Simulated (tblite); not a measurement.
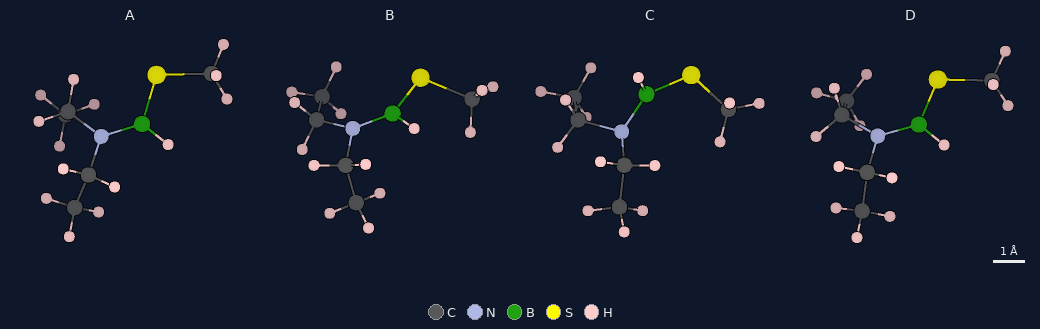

4 geometries from one relaxation of C$_{5}$H$_{14}$BNS, in shuffled order. The picture is a ball-and-stick view, seen at a tilt.

Level of theory: GFN2-xTB geometry optimisation, gas phase (tblite). 

Order the frames from highest to lowest energy.

C, B, D, A. They are steps 0, 41, 160, 265, at +44.7 kcal/mol, +11.5 kcal/mol, +2.94 kcal/mol relative to the last. The atom that moves furthest after the best rigid fit is an H atom (2.76 Å). By element the largest moves are H 2.76 Å, C 1.17 Å, B 1.09 Å, S 0.59 Å, N 0.56 Å. Among the contacts that change: B–N 1.526 → 1.386 Å, B–S 1.876 → 1.806 Å, C–N 1.491 → 1.455 Å, C–H 1.120 → 1.087 Å. Among the angles between lasting bonds that change: C–N–B 110.6° → 122.5°, B–S–C 94.2° → 101.1°, C–N–C 111.1° → 115.4°. Groups turn about B–S by about 95°. The energy falls by 44.7 kcal/mol in 265 geometry steps. Cost: 2.2 s on 1 thread of Arm Neoverse V1, on a shared host.
